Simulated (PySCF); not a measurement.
# NMR shielding calculation, with input and output: SiP$_{4}$H$_{8}$

System: SiP$_{4}$H$_{8}$, SMILES P[Si](P)(P)P.
Method: GIAO PBE0/pcSseg-1 NMR shielding, non-relativistic, IEF-PCM chloroform (PySCF 2.14.0).

The geometry comes from this level: PBE0-D3(BJ)/def2-SVP. Figures and captions count atoms from 1; the log counts them from 0 in places.

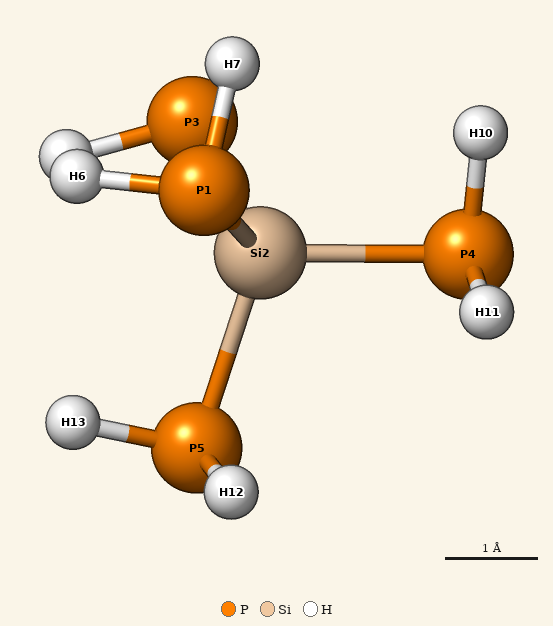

*The structure (ball-and-stick view, seen at a tilt; atoms are numbered from 1 in the order of the input).*

Bond lengths as drawn: H–P 1.43 Å and P–Si 2.27 Å.

Input file:
```
{"job": {"xc": "PBE0", "basis": "pcSseg-1", "solvent": "chloroform", "kind": "nmr", "pop": true}, "charge": 0, "multiplicity": 1}
P      0.268225     1.299909     1.693535
Si     0.060245    -0.033924    -0.128359
P     -1.927159     0.285184    -1.172912
P      1.640268     0.464640    -1.676462
P      0.361474    -2.215303     0.413745
H     -0.988330     0.911141     2.257271
H     -0.275530     2.450798     1.040026
H     -1.832781    -0.917854    -1.940410
H     -2.679759    -0.329234    -0.123036
H      1.365992     1.866976    -1.620018
H      2.692080     0.538462    -0.710118
H      1.483636    -1.956675     1.263467
H     -0.577457    -2.161580     1.492129
```

The first line tells a small driver script what to run in PySCF; the rest is the geometry in Å.

Hardware: 1 CPU thread, shared host.

Run as:
```bash
OMP_NUM_THREADS=1 python <driver script> task.json out
```

Output:
```
coarse grid: 13080 points
cycle   1  E = -1658.9889863841  dE = -1.700e-02  |g| = 1.964e-01  |ddm| = 3.284e+00
cycle   2  E = -1658.9922530288  dE = -3.267e-03  |g| = 1.675e-01  |ddm| = 5.117e-01
cycle   3  E = -1659.0003485605  dE = -8.096e-03  |g| = 3.895e-02  |ddm| = 3.055e-01
cycle   4  E = -1659.0007548447  dE = -4.063e-04  |g| = 1.070e-02  |ddm| = 6.611e-02
cycle   5  E = -1659.0007954341  dE = -4.059e-05  |g| = 2.392e-03  |ddm| = 2.233e-02
cycle   6  E = -1659.0007970322  dE = -1.598e-06  |g| = 2.057e-04  |ddm| = 3.859e-03
final grid: 102608 points
cycle   7  E = -1659.0303905576  dE = -1.858e-05  |g| = 3.293e-03  |ddm| = 2.922e-02
cycle   8  E = -1659.0303911622  dE = -6.046e-07  |g| = 3.041e-03  |ddm| = 9.094e-03
cycle   9  E = -1659.0303933494  dE = -2.187e-06  |g| = 3.582e-04  |ddm| = 4.488e-03
cycle  10  E = -1659.0303933944  dE = -4.499e-08  |g| = 1.205e-04  |ddm| = 7.802e-04
cycle  11  E = -1659.0303933992  dE = -4.804e-09  |g| = 8.516e-06  |ddm| = 1.878e-04
cycle  12  E = -1659.0303933992  dE = -1.683e-11  |g| = 2.413e-06  |ddm| = 2.641e-05
```

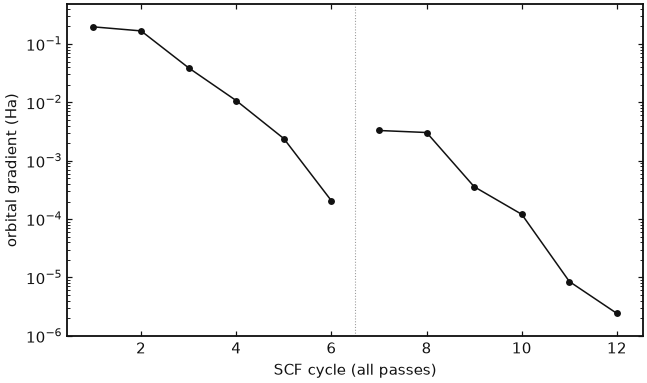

*Convergence of the self-consistent field: orbital gradient against the SCF cycle. The dotted line marks the change from a coarse to the final integration grid.*

The first 6 cycles use a coarse grid, the final grid takes over at cycle 7, and the field converges after 12 cycles in all.

```
converged SCF energy = -1659.0303933992

GIAO shielding tensors (ppm)
atom      isotropic    diamagn.    paramagn.     s11        s22        s33       span
  0 P      538.805     968.201    -429.396    477.946    561.090    577.378     99.432
  1 Si     343.693     881.881    -538.188    332.460    336.162    362.458     29.998
  2 P      554.227     967.736    -413.508    492.058    570.186    600.438    108.381
  3 P      565.588     967.372    -401.785    511.987    577.081    607.695     95.708
  4 P      551.813     967.726    -415.913    498.539    568.085    588.814     90.275
  5 H       28.880      30.465      -1.586     23.987     26.900     35.752     11.765
  6 H       28.815      30.146      -1.331     23.891     26.699     35.855     11.964
  7 H       28.814      29.483      -0.669     23.581     26.556     36.304     12.722
  8 H       29.127      30.154      -1.027     24.435     27.120     35.826     11.391
  9 H       29.188      29.658      -0.470     24.211     27.098     36.256     12.046
 10 H       29.148      29.583      -0.435     24.163     26.955     36.325     12.161
 11 H       28.886      29.821      -0.935     23.674     26.761     36.225     12.551
 12 H       29.111      30.220      -1.108     24.410     27.189     35.735     11.325
```

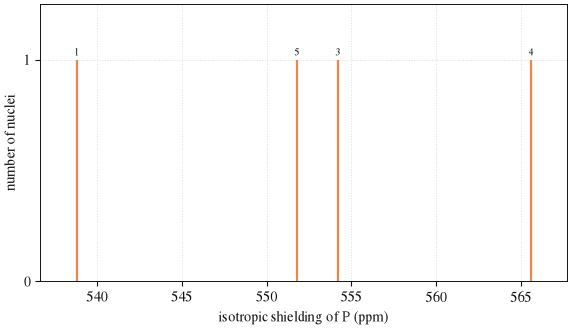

*Isotropic shieldings of the phosphorus nuclei in this fixed geometry, labelled by atom number; shielding grows to the right, so chemical shift grows to the left.*

The least shielded is P1 (538.8 ppm), the most shielded P4 (565.6 ppm).

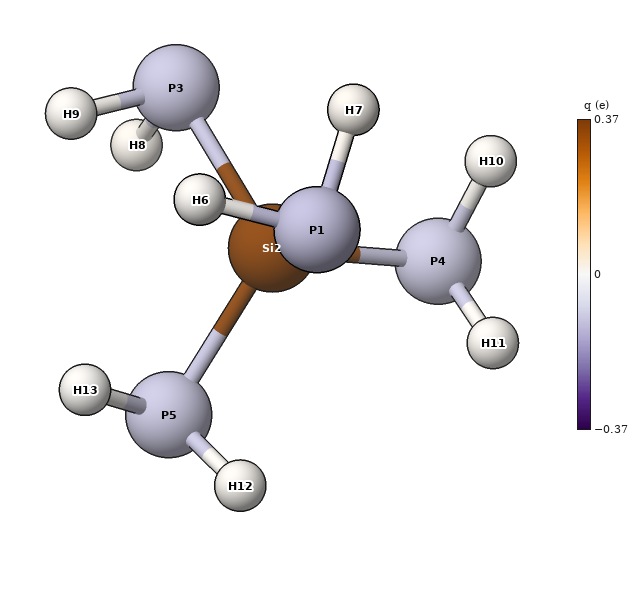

*IAO charges, as the colour of each atom (ball-and-stick view, seen at a tilt; atoms are numbered from 1 in the order of the input).*

By element: P −0.11, Si +0.35 and H +0.01 e.

Summary:

| quantity | value |
| --- | --- |
| outcome | converged |
| total energy | −1659.030393 hartree |
| HOMO | −7.26 eV |
| LUMO | −0.40 eV |
| dipole moment | 1.89 D |
| isotropic shielding, P | 538.8 to 565.6 ppm |
| isotropic shielding, Si | 343.7 ppm |
| isotropic shielding, H | 28.8 to 29.2 ppm |
| wall time | 24 s |
| peak memory | 0.95 GiB |

Hardware used: one thread of Arm Neoverse V2. The machine was shared with other jobs.
